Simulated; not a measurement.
Molecular dynamics, with input and output: C2H6OSi (part 1 of 3)

System: C2H6OSi.
Method: RKS B3LYP-D4/def2-SVP.

It belongs to a series of runs on one base structure; here: dynamics from the highest image of the converged band. Figures and captions count atoms from 1; the log counts them from 0 in places.

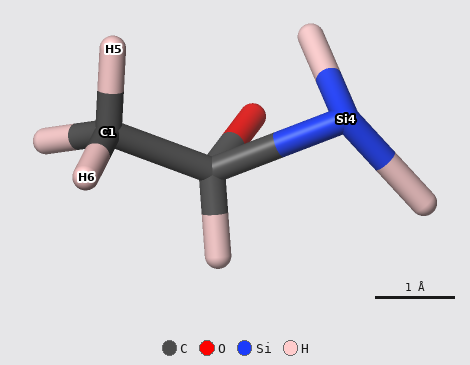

Fig. 1: The starting structure (stick view, seen at a tilt; atoms are numbered from 1 in the order of the input).

The input
```yaml
crystal:
  periodic: [false, false, false]
  atoms:
    - { symbol: C, position_ang: [-0.78498, 0.637684, -0.928125] }
    - { symbol: C, position_ang: [-0.166205, -0.383285, -0.006141] }
    - { symbol: O, position_ang: [1.161871, -0.707566, -0.239292] }
    - { symbol: Si, position_ang: [0.776928, 0.048938, 1.619713] }
    - { symbol: H, position_ang: [-0.205672, 1.574208, -0.925592] }
    - { symbol: H, position_ang: [-1.816011, 0.868232, -0.616545] }
    - { symbol: H, position_ang: [-0.811789, 0.259284, -1.964726] }
    - { symbol: H, position_ang: [-0.757377, -1.298081, 0.166176] }
    - { symbol: H, position_ang: [0.783326, -1.239752, 2.421292] }
    - { symbol: H, position_ang: [1.90311, 0.18914, 0.476138] }
basis:
  gaussian: { orbitals: def2-SVP }
hamiltonian:
  xc: b3lyp
  dispersion: d4
md:
  timestep: 0.5
  n_steps: 200
  ensemble: nve
  temperature: 100.0
  initial_velocities: maxwell_boltzmann
  seed: 11076
```

Run on 2 threads of Intel Xeon @ 2.60GHz (Ice Lake), 24 GiB of memory available, shared host.

Run as:
```bash
dft run input.yaml --threads 2 --pin off --max-ram 3072MiB --backend cpu --events-out ev --progress --plain --runs-dir out
```

Log
```
Engine: dft, x86_64-unknown-linux-gnu
Functional definition: B3LYP
  parameter a0 = 0.2
  parameter ax = 0.72
  parameter ac = 0.81
  exchange = (1 - a0 - ax)*slater_x + ax*b88_x + a0*exact_x
  correlation = (1 - ac)*vwn_rpa_c + ac*lyp_c
975 factors; integrals over basis functions are off by at most 3.1e-4 eV
mean field evaluation 1: about -12079.6665 eV, gradient 5.9e1 eV
mean field evaluation 2: about -12033.5557 eV, gradient 1.5e2 eV
mean field evaluation 4: about -12087.9740 eV, gradient 1.6e1 eV
mean field evaluation 8: about -12088.4623 eV, gradient 3.9e-1 eV
mean field evaluation 16: about -12088.4627 eV, gradient 1.0e-5 eV
mean field -12088.46269887 eV, -444.2428103293 hartree, gradient 1.0e-5 eV, S^2 0.000000; 0 other end points of the search recorded, 0 dependent functions left out
the calculation of the forces begins
reference -12088.46292284 eV, -444.2428185599 hartree; 20, 20 occupied and 70, 70 virtual orbitals, 975 factors
md step     0: t =     0.00 fs  T =   100.0 K  F+E_penalty+E_count = -12088.75903044 eV  E_kin = 0.103408 eV  conserved = -12088.65562244 eV  (27 SCF iters)
these checks for a lower state are left out or cut short: starts, cluster_reference, orbital_swaps, neighbouring_geometries, increment
975 factors; integrals over basis functions are off by at most 3.2e-4 eV
mean field -12088.45918978 eV, -444.2426813727 hartree, gradient 4.1e-5 eV, S^2 0.000000; 0 other end points of the search recorded, 0 dependent functions left out
the calculation of the forces begins
reference -12088.45941366 eV, -444.2426895997 hartree; 20, 20 occupied and 70, 70 virtual orbitals, 975 factors
md step     1: t =     0.50 fs  T =    96.9 K  F+E_penalty+E_count = -12088.75573469 eV  E_kin = 0.100160 eV  conserved = -12088.65557502 eV  (27 SCF iters)
[... from here on the SCF iterations and repeated set-up lines of each step are left out, up to the last step ...]
md step     2: t =     1.00 fs  T =    88.7 K  F+E_penalty+E_count = -12088.74717268 eV  E_kin = 0.091753 eV  conserved = -12088.65541991 eV  (27 SCF iters)
md step     3: t =     1.50 fs  T =    78.0 K  F+E_penalty+E_count = -12088.73581225 eV  E_kin = 0.080610 eV  conserved = -12088.65520225 eV  (27 SCF iters)
md step     4: t =     2.00 fs  T =    67.8 K  F+E_penalty+E_count = -12088.72507142 eV  E_kin = 0.070076 eV  conserved = -12088.65499566 eV  (27 SCF iters)
md step     5: t =     2.50 fs  T =    61.2 K  F+E_penalty+E_count = -12088.71817826 eV  E_kin = 0.063306 eV  conserved = -12088.65487213 eV  (25 SCF iters)
md step     6: t =     3.00 fs  T =    60.2 K  F+E_penalty+E_count = -12088.71706907 eV  E_kin = 0.062202 eV  conserved = -12088.65486682 eV  (25 SCF iters)
md step     7: t =     3.50 fs  T =    64.7 K  F+E_penalty+E_count = -12088.72185028 eV  E_kin = 0.066890 eV  conserved = -12088.65496045 eV  (27 SCF iters)
md step     8: t =     4.00 fs  T =    73.5 K  F+E_penalty+E_count = -12088.73108552 eV  E_kin = 0.075994 eV  conserved = -12088.65509190 eV  (27 SCF iters)
md step     9: t =     4.50 fs  T =    84.6 K  F+E_penalty+E_count = -12088.74272533 eV  E_kin = 0.087534 eV  conserved = -12088.65519090 eV  (27 SCF iters)
md step    10: t =     5.00 fs  T =    96.7 K  F+E_penalty+E_count = -12088.75519617 eV  E_kin = 0.099989 eV  conserved = -12088.65520746 eV  (27 SCF iters)
md step    11: t =     5.50 fs  T =   109.3 K  F+E_penalty+E_count = -12088.76819376 eV  E_kin = 0.113067 eV  conserved = -12088.65512693 eV  (27 SCF iters)
md step    12: t =     6.00 fs  T =   123.8 K  F+E_penalty+E_count = -12088.78295647 eV  E_kin = 0.127992 eV  conserved = -12088.65496484 eV  (27 SCF iters)
md step    13: t =     6.50 fs  T =   142.4 K  F+E_penalty+E_count = -12088.80204693 eV  E_kin = 0.147286 eV  conserved = -12088.65476060 eV  (26 SCF iters)
md step    14: t =     7.00 fs  T =   168.4 K  F+E_penalty+E_count = -12088.82875663 eV  E_kin = 0.174187 eV  conserved = -12088.65456977 eV  (26 SCF iters)
md step    15: t =     7.50 fs  T =   204.8 K  F+E_penalty+E_count = -12088.86625315 eV  E_kin = 0.211791 eV  conserved = -12088.65446185 eV  (26 SCF iters)
md step    16: t =     8.00 fs  T =   253.4 K  F+E_penalty+E_count = -12088.91653757 eV  E_kin = 0.262021 eV  conserved = -12088.65451679 eV  (26 SCF iters)
md step    17: t =     8.50 fs  T =   313.8 K  F+E_penalty+E_count = -12088.97926906 eV  E_kin = 0.324453 eV  conserved = -12088.65481648 eV  (26 SCF iters, 3 dispersion substeps)
md step    18: t =     9.00 fs  T =   382.1 K  F+E_penalty+E_count = -12089.05058732 eV  E_kin = 0.395153 eV  conserved = -12088.65543451 eV  (26 SCF iters, 3 dispersion substeps)
md step    19: t =     9.50 fs  T =   450.6 K  F+E_penalty+E_count = -12089.12230308 eV  E_kin = 0.465952 eV  conserved = -12088.65635124 eV  (26 SCF iters, 3 dispersion substeps)
md step    20: t =    10.00 fs  T =   507.9 K  F+E_penalty+E_count = -12089.18252254 eV  E_kin = 0.525198 eV  conserved = -12088.65732501 eV  (28 SCF iters, 3 dispersion substeps)
md step    21: t =    10.50 fs  T =   543.2 K  F+E_penalty+E_count = -12089.21950406 eV  E_kin = 0.561717 eV  conserved = -12088.65778668 eV  (26 SCF iters, 3 dispersion substeps)
md step    22: t =    11.00 fs  T =   553.9 K  F+E_penalty+E_count = -12089.22986304 eV  E_kin = 0.572807 eV  conserved = -12088.65705633 eV  (26 SCF iters, 3 dispersion substeps)
md step    23: t =    11.50 fs  T =   553.3 K  F+E_penalty+E_count = -12089.22735858 eV  E_kin = 0.572198 eV  conserved = -12088.65516012 eV  (26 SCF iters, 3 dispersion substeps)
md step    24: t =    12.00 fs  T =   568.0 K  F+E_penalty+E_count = -12089.24086156 eV  E_kin = 0.587333 eV  conserved = -12088.65352896 eV  (26 SCF iters, 3 dispersion substeps)
md step    25: t =    12.50 fs  T =   618.7 K  F+E_penalty+E_count = -12089.29362672 eV  E_kin = 0.639734 eV  conserved = -12088.65389287 eV  (26 SCF iters, 3 dispersion substeps)
md step    26: t =    13.00 fs  T =   700.2 K  F+E_penalty+E_count = -12089.38010845 eV  E_kin = 0.724014 eV  conserved = -12088.65609399 eV  (26 SCF iters, 3 dispersion substeps)
md step    27: t =    13.50 fs  T =   783.6 K  F+E_penalty+E_count = -12089.46856653 eV  E_kin = 0.810300 eV  conserved = -12088.65826691 eV  (26 SCF iters, 3 dispersion substeps)
md step    28: t =    14.00 fs  T =   839.2 K  F+E_penalty+E_count = -12089.52690015 eV  E_kin = 0.867821 eV  conserved = -12088.65907942 eV  (26 SCF iters, 3 dispersion substeps)
md step    29: t =    14.50 fs  T =   854.5 K  F+E_penalty+E_count = -12089.54224558 eV  E_kin = 0.883640 eV  conserved = -12088.65860523 eV  (26 SCF iters, 3 dispersion substeps)
md step    30: t =    15.00 fs  T =   835.1 K  F+E_penalty+E_count = -12089.52114411 eV  E_kin = 0.863608 eV  conserved = -12088.65753563 eV  (26 SCF iters, 3 dispersion substeps)
md step    31: t =    15.50 fs  T =   796.4 K  F+E_penalty+E_count = -12089.47991704 eV  E_kin = 0.823493 eV  conserved = -12088.65642355 eV  (26 SCF iters, 3 dispersion substeps)
md step    32: t =    16.00 fs  T =   754.9 K  F+E_penalty+E_count = -12089.43619415 eV  E_kin = 0.780671 eV  conserved = -12088.65552283 eV  (26 SCF iters, 3 dispersion substeps)
md step    33: t =    16.50 fs  T =   725.0 K  F+E_penalty+E_count = -12089.40463023 eV  E_kin = 0.749724 eV  conserved = -12088.65490669 eV  (26 SCF iters, 3 dispersion substeps)
md step    34: t =    17.00 fs  T =   716.4 K  F+E_penalty+E_count = -12089.39541493 eV  E_kin = 0.740819 eV  conserved = -12088.65459635 eV  (26 SCF iters, 3 dispersion substeps)
md step    35: t =    17.50 fs  T =   734.1 K  F+E_penalty+E_count = -12089.41371857 eV  E_kin = 0.759091 eV  conserved = -12088.65462750 eV  (26 SCF iters, 3 dispersion substeps)
md step    36: t =    18.00 fs  T =   777.5 K  F+E_penalty+E_count = -12089.45904786 eV  E_kin = 0.803991 eV  conserved = -12088.65505710 eV  (26 SCF iters, 3 dispersion substeps)
md step    37: t =    18.50 fs  T =   839.8 K  F+E_penalty+E_count = -12089.52437422 eV  E_kin = 0.868451 eV  conserved = -12088.65592285 eV  (26 SCF iters, 3 dispersion substeps)
md step    38: t =    19.00 fs  T =   907.6 K  F+E_penalty+E_count = -12089.59570296 eV  E_kin = 0.938561 eV  conserved = -12088.65714241 eV  (26 SCF iters, 3 dispersion substeps)
md step    39: t =    19.50 fs  T =   962.5 K  F+E_penalty+E_count = -12089.65363611 eV  E_kin = 0.995277 eV  conserved = -12088.65835913 eV  (26 SCF iters, 3 dispersion substeps)
md step    40: t =    20.00 fs  T =   986.6 K  F+E_penalty+E_count = -12089.67908146 eV  E_kin = 1.020219 eV  conserved = -12088.65886293 eV  (26 SCF iters, 3 dispersion substeps)
md step    41: t =    20.50 fs  T =   972.7 K  F+E_penalty+E_count = -12089.66380158 eV  E_kin = 1.005878 eV  conserved = -12088.65792354 eV  (26 SCF iters, 3 dispersion substeps)
md step    42: t =    21.00 fs  T =   932.8 K  F+E_penalty+E_count = -12089.62035615 eV  E_kin = 0.964608 eV  conserved = -12088.65574826 eV  (27 SCF iters, 3 dispersion substeps)
md step    43: t =    21.50 fs  T =   893.8 K  F+E_penalty+E_count = -12089.57827860 eV  E_kin = 0.924230 eV  conserved = -12088.65404881 eV  (26 SCF iters, 3 dispersion substeps)
md step    44: t =    22.00 fs  T =   876.1 K  F+E_penalty+E_count = -12089.56046667 eV  E_kin = 0.905972 eV  conserved = -12088.65449486 eV  (26 SCF iters, 3 dispersion substeps)
md step    45: t =    22.50 fs  T =   874.8 K  F+E_penalty+E_count = -12089.56113867 eV  E_kin = 0.904602 eV  conserved = -12088.65653699 eV  (26 SCF iters, 3 dispersion substeps)
md step    46: t =    23.00 fs  T =   865.3 K  F+E_penalty+E_count = -12089.55294291 eV  E_kin = 0.894763 eV  conserved = -12088.65818037 eV  (26 SCF iters, 3 dispersion substeps)
md step    47: t =    23.50 fs  T =   827.1 K  F+E_penalty+E_count = -12089.51360522 eV  E_kin = 0.855243 eV  conserved = -12088.65836206 eV  (26 SCF iters, 3 dispersion substeps)
md step    48: t =    24.00 fs  T =   758.0 K  F+E_penalty+E_count = -12089.44127012 eV  E_kin = 0.783823 eV  conserved = -12088.65744724 eV  (26 SCF iters, 3 dispersion substeps)
md step    49: t =    24.50 fs  T =   671.1 K  F+E_penalty+E_count = -12089.35024749 eV  E_kin = 0.694011 eV  conserved = -12088.65623657 eV  (26 SCF iters, 3 dispersion substeps)
md step    50: t =    25.00 fs  T =   584.5 K  F+E_penalty+E_count = -12089.25964834 eV  E_kin = 0.604395 eV  conserved = -12088.65525330 eV  (26 SCF iters, 3 dispersion substeps)
md step    51: t =    25.50 fs  T =   513.2 K  F+E_penalty+E_count = -12089.18535195 eV  E_kin = 0.530693 eV  conserved = -12088.65465938 eV  (26 SCF iters, 3 dispersion substeps)
md step    52: t =    26.00 fs  T =   466.8 K  F+E_penalty+E_count = -12089.13716203 eV  E_kin = 0.482732 eV  conserved = -12088.65442964 eV  (26 SCF iters, 3 dispersion substeps)
md step    53: t =    26.50 fs  T =   449.1 K  F+E_penalty+E_count = -12089.11891026 eV  E_kin = 0.464397 eV  conserved = -12088.65451327 eV  (26 SCF iters, 3 dispersion substeps)
md step    54: t =    27.00 fs  T =   458.6 K  F+E_penalty+E_count = -12089.12912648 eV  E_kin = 0.474212 eV  conserved = -12088.65491490 eV  (26 SCF iters, 3 dispersion substeps)
md step    55: t =    27.50 fs  T =   488.7 K  F+E_penalty+E_count = -12089.16102974 eV  E_kin = 0.505336 eV  conserved = -12088.65569410 eV  (26 SCF iters, 3 dispersion substeps)
md step    56: t =    28.00 fs  T =   527.0 K  F+E_penalty+E_count = -12089.20187157 eV  E_kin = 0.544990 eV  conserved = -12088.65688168 eV  (26 SCF iters, 3 dispersion substeps)
md step    57: t =    28.50 fs  T =   555.8 K  F+E_penalty+E_count = -12089.23299552 eV  E_kin = 0.574706 eV  conserved = -12088.65828967 eV  (26 SCF iters, 3 dispersion substeps)
md step    58: t =    29.00 fs  T =   555.3 K  F+E_penalty+E_count = -12089.23347937 eV  E_kin = 0.574220 eV  conserved = -12088.65925984 eV  (26 SCF iters, 3 dispersion substeps)
md step    59: t =    29.50 fs  T =   514.4 K  F+E_penalty+E_count = -12089.19066765 eV  E_kin = 0.531979 eV  conserved = -12088.65868820 eV  (26 SCF iters, 3 dispersion substeps)
md step    60: t =    30.00 fs  T =   444.8 K  F+E_penalty+E_count = -12089.11595795 eV  E_kin = 0.459945 eV  conserved = -12088.65601288 eV  (26 SCF iters, 3 dispersion substeps)
md step    61: t =    30.50 fs  T =   384.6 K  F+E_penalty+E_count = -12089.05060484 eV  E_kin = 0.397749 eV  conserved = -12088.65285625 eV  (26 SCF iters, 3 dispersion substeps)
md step    62: t =    31.00 fs  T =   375.4 K  F+E_penalty+E_count = -12089.04049861 eV  E_kin = 0.388157 eV  conserved = -12088.65234128 eV  (26 SCF iters, 3 dispersion substeps)
md step    63: t =    31.50 fs  T =   423.2 K  F+E_penalty+E_count = -12089.09279973 eV  E_kin = 0.437674 eV  conserved = -12088.65512540 eV  (27 SCF iters, 3 dispersion substeps)
md step    64: t =    32.00 fs  T =   491.9 K  F+E_penalty+E_count = -12089.16708087 eV  E_kin = 0.508695 eV  conserved = -12088.65838567 eV  (26 SCF iters, 3 dispersion substeps)
md step    65: t =    32.50 fs  T =   536.0 K  F+E_penalty+E_count = -12089.21393811 eV  E_kin = 0.554280 eV  conserved = -12088.65965831 eV  (26 SCF iters, 3 dispersion substeps)
md step    66: t =    33.00 fs  T =   534.2 K  F+E_penalty+E_count = -12089.21133506 eV  E_kin = 0.552427 eV  conserved = -12088.65890812 eV  (26 SCF iters, 3 dispersion substeps)
md step    67: t =    33.50 fs  T =   493.8 K  F+E_penalty+E_count = -12089.16788076 eV  E_kin = 0.510622 eV  conserved = -12088.65725887 eV  (26 SCF iters, 3 dispersion substeps)
md step    68: t =    34.00 fs  T =   437.0 K  F+E_penalty+E_count = -12089.10747511 eV  E_kin = 0.451842 eV  conserved = -12088.65563266 eV  (26 SCF iters, 3 dispersion substeps)
md step    69: t =    34.50 fs  T =   387.4 K  F+E_penalty+E_count = -12089.05505832 eV  E_kin = 0.400598 eV  conserved = -12088.65446052 eV  (26 SCF iters, 3 dispersion substeps)
md step    70: t =    35.00 fs  T =   363.0 K  F+E_penalty+E_count = -12089.02918686 eV  E_kin = 0.375320 eV  conserved = -12088.65386708 eV  (26 SCF iters, 3 dispersion substeps)
md step    71: t =    35.50 fs  T =   372.9 K  F+E_penalty+E_count = -12089.03946533 eV  E_kin = 0.385613 eV  conserved = -12088.65385192 eV  (26 SCF iters, 3 dispersion substeps)
md step    72: t =    36.00 fs  T =   417.6 K  F+E_penalty+E_count = -12089.08622397 eV  E_kin = 0.431847 eV  conserved = -12088.65437729 eV  (26 SCF iters, 3 dispersion substeps)
md step    73: t =    36.50 fs  T =   489.0 K  F+E_penalty+E_count = -12089.16103729 eV  E_kin = 0.505645 eV  conserved = -12088.65539181 eV  (26 SCF iters, 3 dispersion substeps)
md step    74: t =    37.00 fs  T =   571.4 K  F+E_penalty+E_count = -12089.24769691 eV  E_kin = 0.590904 eV  conserved = -12088.65679282 eV  (26 SCF iters, 3 dispersion substeps)
md step    75: t =    37.50 fs  T =   644.0 K  F+E_penalty+E_count = -12089.32424459 eV  E_kin = 0.665946 eV  conserved = -12088.65829854 eV  (26 SCF iters, 3 dispersion substeps)
md step    76: t =    38.00 fs  T =   685.3 K  F+E_penalty+E_count = -12089.36793381 eV  E_kin = 0.708666 eV  conserved = -12088.65926800 eV  (26 SCF iters, 3 dispersion substeps)
md step    77: t =    38.50 fs  T =   683.3 K  F+E_penalty+E_count = -12089.36534713 eV  E_kin = 0.706580 eV  conserved = -12088.65876674 eV  (26 SCF iters, 3 dispersion substeps)
md step    78: t =    39.00 fs  T =   647.2 K  F+E_penalty+E_count = -12089.32567389 eV  E_kin = 0.669263 eV  conserved = -12088.65641119 eV  (26 SCF iters, 3 dispersion substeps)
md step    79: t =    39.50 fs  T =   610.0 K  F+E_penalty+E_count = -12089.28441068 eV  E_kin = 0.630773 eV  conserved = -12088.65363766 eV  (26 SCF iters, 3 dispersion substeps)
md step    80: t =    40.00 fs  T =   607.7 K  F+E_penalty+E_count = -12089.28147297 eV  E_kin = 0.628427 eV  conserved = -12088.65304619 eV  (26 SCF iters, 3 dispersion substeps)
md step    81: t =    40.50 fs  T =   648.0 K  F+E_penalty+E_count = -12089.32532423 eV  E_kin = 0.670084 eV  conserved = -12088.65524014 eV  (26 SCF iters, 3 dispersion substeps)
md step    82: t =    41.00 fs  T =   702.9 K  F+E_penalty+E_count = -12089.38486312 eV  E_kin = 0.726875 eV  conserved = -12088.65798845 eV  (29 SCF iters, 3 dispersion substeps)
md step    83: t =    41.50 fs  T =   735.4 K  F+E_penalty+E_count = -12089.41965080 eV  E_kin = 0.760426 eV  conserved = -12088.65922476 eV  (26 SCF iters, 3 dispersion substeps)
md step    84: t =    42.00 fs  T =   726.3 K  F+E_penalty+E_count = -12089.40982172 eV  E_kin = 0.751007 eV  conserved = -12088.65881490 eV  (26 SCF iters, 3 dispersion substeps)
md step    85: t =    42.50 fs  T =   679.2 K  F+E_penalty+E_count = -12089.36001292 eV  E_kin = 0.702384 eV  conserved = -12088.65762936 eV  (26 SCF iters, 3 dispersion substeps)
md step    86: t =    43.00 fs  T =   610.5 K  F+E_penalty+E_count = -12089.28766367 eV  E_kin = 0.631265 eV  conserved = -12088.65639872 eV  (26 SCF iters, 3 dispersion substeps)
md step    87: t =    43.50 fs  T =   538.2 K  F+E_penalty+E_count = -12089.21195906 eV  E_kin = 0.556532 eV  conserved = -12088.65542690 eV  (26 SCF iters, 3 dispersion substeps)
md step    88: t =    44.00 fs  T =   477.6 K  F+E_penalty+E_count = -12089.14859987 eV  E_kin = 0.493836 eV  conserved = -12088.65476388 eV  (26 SCF iters, 3 dispersion substeps)
md step    89: t =    44.50 fs  T =   439.1 K  F+E_penalty+E_count = -12089.10848283 eV  E_kin = 0.454075 eV  conserved = -12088.65440740 eV  (26 SCF iters, 3 dispersion substeps)
md step    90: t =    45.00 fs  T =   428.4 K  F+E_penalty+E_count = -12089.09739188 eV  E_kin = 0.442977 eV  conserved = -12088.65441523 eV  (26 SCF iters, 3 dispersion substeps)
md step    91: t =    45.50 fs  T =   444.9 K  F+E_penalty+E_count = -12089.11501940 eV  E_kin = 0.460104 eV  conserved = -12088.65491523 eV  (26 SCF iters, 3 dispersion substeps)
md step    92: t =    46.00 fs  T =   480.8 K  F+E_penalty+E_count = -12089.15318135 eV  E_kin = 0.497166 eV  conserved = -12088.65601486 eV  (25 SCF iters, 3 dispersion substeps)
md step    93: t =    46.50 fs  T =   519.4 K  F+E_penalty+E_count = -12089.19468081 eV  E_kin = 0.537088 eV  conserved = -12088.65759253 eV  (26 SCF iters, 3 dispersion substeps)
md step    94: t =    47.00 fs  T =   538.6 K  F+E_penalty+E_count = -12089.21599089 eV  E_kin = 0.556986 eV  conserved = -12088.65900473 eV  (26 SCF iters, 3 dispersion substeps)
md step    95: t =    47.50 fs  T =   521.0 K  F+E_penalty+E_count = -12089.19775542 eV  E_kin = 0.538747 eV  conserved = -12088.65900840 eV  (26 SCF iters, 3 dispersion substeps)
md step    96: t =    48.00 fs  T =   470.2 K  F+E_penalty+E_count = -12089.14292350 eV  E_kin = 0.486264 eV  conserved = -12088.65665968 eV  (26 SCF iters, 3 dispersion substeps)
md step    97: t =    48.50 fs  T =   420.6 K  F+E_penalty+E_count = -12089.08814439 eV  E_kin = 0.434918 eV  conserved = -12088.65322659 eV  (26 SCF iters, 3 dispersion substeps)
md step    98: t =    49.00 fs  T =   416.9 K  F+E_penalty+E_count = -12089.08319725 eV  E_kin = 0.431084 eV  conserved = -12088.65211290 eV  (26 SCF iters, 3 dispersion substeps)
md step    99: t =    49.50 fs  T =   473.0 K  F+E_penalty+E_count = -12089.14380868 eV  E_kin = 0.489162 eV  conserved = -12088.65464678 eV  (25 SCF iters, 3 dispersion substeps)
md step   100: t =    50.00 fs  T =   557.0 K  F+E_penalty+E_count = -12089.23407912 eV  E_kin = 0.575994 eV  conserved = -12088.65808467 eV  (26 SCF iters, 3 dispersion substeps)
md step   101: t =    50.50 fs  T =   622.7 K  F+E_penalty+E_count = -12089.30347870 eV  E_kin = 0.643887 eV  conserved = -12088.65959182 eV  (26 SCF iters, 3 dispersion substeps)
md step   102: t =    51.00 fs  T =   646.5 K  F+E_penalty+E_count = -12089.32754160 eV  E_kin = 0.668542 eV  conserved = -12088.65899938 eV  (26 SCF iters, 3 dispersion substeps)
```

The B3LYP-D4/def2-SVP dynamics run behind this (10 atoms in its input) took 4.7 min (wall time) on 2 threads of Intel Xeon at 2.6 GHz (Ice Lake). The machine was shared with other jobs. The program was a development build.
